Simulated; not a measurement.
# How bonds meet in 79B₂O₃–21CaO (mol %) glass

A 79B₂O₃–21CaO (mol %) glass at 2.33 g/cm³. 83 atoms were held at 3000 K as a melt, then quenched to 300 K at 100 K/ps, with Guillot and Sator's pair potential (2007) with the boron terms of Wang and co-workers (2018). After that the atoms were relaxed with PBE in the fixed cell. At this density PBE finds a pressure of −2.5 GPa: the cell would rather shrink.

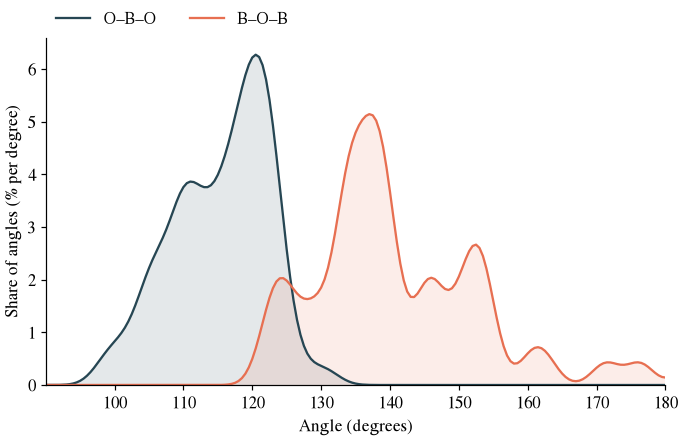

The O–B–O angles average 115.4° with a standard deviation of 6.9°; 22 of the 30 B atoms have three neighbours and 8 four, counted to 2.1 Å. The B–O–B angles average 140.8° with a standard deviation of 11.9°. Real B₂O₃ glass holds many flat rings of three boron atoms (boroxol rings); in this cell there are none. The curves are smoothed by 2°.

Values given without a source come from calculations.

The run (relaxation of atoms, PBE, Ca4B30O49, 83 atoms, k-mesh 1×1×1, cutoff 420 eV) took 2.4 min on 4 threads of Arm Neoverse V2, shared host.
